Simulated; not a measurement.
**Pd (Pd (110), 1 layers): a single-point run**

Aim: a sound single-point run of Pd (Pd (110), 1 layers).

Computed with an electronic-structure code (DFT, PBE, PAW with the program's default frozen-core files, fully relativistic files with spin-orbit coupling, unless a step's input says otherwise).

### Step 1. The structure to begin with

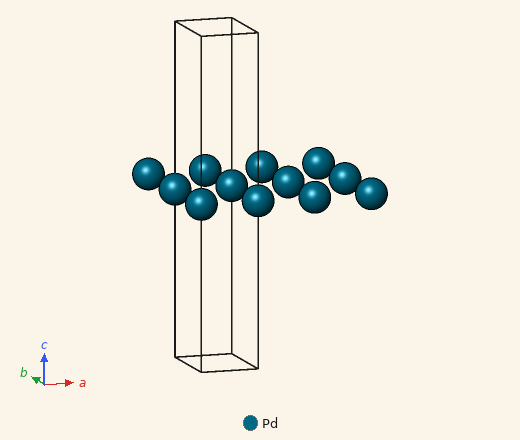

Start, viewed slightly off an axis; palladium blue. 3×2×1 cells are drawn. Atoms on the faces are drawn again on the opposite ones.

The input asks for a charge of -4 e on the cell.

As a file:

```
Pd
1.0
     2.79032    0.00000    0.00000
     0.00000    3.94610    0.00000
     0.00000    0.00000   16.00000
Pd
1
Direct
  0.00000 0.00000 0.50000
```

### Step 2. Running it

Contents of input.yaml:

```yaml
crystal:
  lattice:
    - [2.7903171817, 0.0, 0.0]
    - [0.0, 3.9461044017, 0.0]
    - [0.0, 0.0, 16.0]
  atoms:
    - { symbol: Pd, position: [0.0, 0.0, 0.5] }
kpoints:
  mp_grid: { grid: [12, 8, 1] }
scf:
  occupations: { method: fermi_dirac, width: 0.1 }
  max_iter: 50
hamiltonian:
  xc: pbe
  pseudopotentials: { kind: paw_fr }
output:
  forces: true
  stress: true
  eigenvalues: true
efield:
  axis: 3
  amplitude: 0
  dipole_correction: true
magnetization:
  noncollinear: true
  spin_orbit: true
total_charge: -4
```

Launch:

```console
$ dft run input.yaml --threads 1 --pin off --max-ram 3584MiB --backend cpu --events-out ev --progress --plain --runs-dir out
```

What it wrote:

```text
Error: efield: with total_charge ≠ 0 without external_charges — the saw-weighted dipole of a charged cell depends on the ramp position (the isolated-slab reference a dipole correction restores does not exist for a charged slab), so the field energy is ill-defined under the jellium convention; neutralise the cell or drop the efield: block, which crystal.periodic lets a charged slab do
```

It took 0.02 s on 1 thread of Arm Neoverse V1, shared host; peak memory 0.032 GiB.

### Step 3. What went wrong

The run ended at the input check. It says: «efield: with total_charge ≠ 0 without external_charges — the saw-weighted dipole of a charged cell depends on the ramp position (the isolated-slab reference a dipole correction restores does not exist for a charged slab) ...»

Look at the input: total_charge is -4. The typed charge changes the electron count, so this is no longer the system that was meant.

Fix: delete total_charge (the default then holds).

### Step 4. Again, with the input mended

Other changes include scf.max_iter.

Edit input.yaml of step 2 so:

```diff
@@ -11,3 +11,2 @@
   occupations: { method: fermi_dirac, width: 0.1 }
-  max_iter: 50
 hamiltonian:
@@ -26,2 +25 @@
   spin_orbit: true
-total_charge: -4
```

Launch:

```console
$ dft run input.yaml --threads 1 --pin off --max-ram 3584MiB --backend cpu --events-out ev --progress --plain --runs-dir out
```

From the output:

```text
[...]
Basis set: ecut = 420 eV, 3453 PW (Γ), exchange–correlation on 40×54×216 points (8 copies of the dense FFT grid, shifted against one another)
[...]
k-points: 35 of 96
[...]
SCF iter   1: F=—  HF=-6973.223833 eV  |F-HF|=—  |Δ(HF+E_count)|=         —  Δρ=4.31e-2  dr2=4.32e0  dr2_m=0.00e0 (ungated)  ethr=3.10e-3  |M|=0.00e0 ∫|m|=0.00e0 μB  |m|>n=0.0e0 m-floor=0.0e0 τ_xc=0.0e0  β_m=1.00  p=0.000 e·Å  D=2.80e-14 V/Å  ΔV_dip=-0.00 eV  
[...]
preconditioner: auto → LDOS  [metal: Δε(μ)=0.018 eV  Ē_g=4.836 eV  σ=0.100 eV  W_gap=0.05  n_scr=18 (ndim 8)  ℏωp=8.8 eV  f_vac=0.767  D(μ)=3.21/eV (n_scr^D=18)  β→1.0]
[...]
SCF iter   2: F=—  HF=-6972.573853 eV  |F-HF|=—  |Δ(HF+E_count)|=   6.50e-1  Δρ=2.67e-2  dr2=8.68e-1  dr2_m=0.00e0 (ungated)  ethr=3.10e-3  |M|=0.00e0 ∫|m|=0.00e0 μB  |m|>n=0.0e0 m-floor=0.0e0 τ_xc=0.0e0  β_m=0.84  p=0.000 e·Å  D=2.17e-8 V/Å  ΔV_dip=-0.00 eV  
[...]
SCF iter   8: F=—  HF=-6972.491245 eV  |F-HF|=—  |Δ(HF+E_count)|=   5.68e-6  Δρ=1.46e-5  dr2=3.21e-7  dr2_m=0.00e0 (ungated)  ethr=2.05e-8  |M|=0.00e0 ∫|m|=0.00e0 μB  |m|>n=0.0e0 m-floor=0.0e0 τ_xc=0.0e0  β_m=0.84  p=0.000 e·Å  D=3.42e-8 V/Å  ΔV_dip=-0.00 eV  
SCF iter   9: F=-6972.491246 eV  HF=-6972.491246 eV  |F-HF|=8.48e-9  |Δ(HF+E_count)|=   6.88e-7  Δρ=2.16e-6  dr2=7.10e-9  dr2_m=0.00e0 (ungated)  ethr=5.56e-10  |M|=0.00e0 ∫|m|=0.00e0 μB  |m|>n=0.0e0 m-floor=0.0e0 τ_xc=0.0e0  p=0.000 e·Å  D=1.88e-8 V/Å  ΔV_dip
[...]
SCF converged after 9 iterations
Magnetization: |M| = 0.0000 μB,  M = (+0.0000, +0.0000, +0.0000) μB
[...]
Free energy (F): -6972.491246 eV
[...]
E sigma→0 (E₀):  -6972.437702 eV
[...]
Fermi energy:    -3.110364 eV
Dipole field:    D = -0.000000 V/Å  (p = -0.000000 e·Å, saw-weighted, corrected)
[...]
  P = ⅓ Tr σ = -1.2438 GPa (-12.438 kbar)
[...]
```

It took 31 s on 1 thread of Arm Neoverse V1, shared host; peak memory 0.64 GiB.

### Step 5. Outcome

```
                           quantity                      value
                          first try                    refused
                              cause               wrong charge
                         second try    converged, 9 SCF cycles
energy (zero set by the potentials)              -6972.4912 eV
                    gap on the mesh  none (metal on this mesh)
                      largest force                 0.000 eV/Å
```

The mended input goes through in 9 SCF cycles.
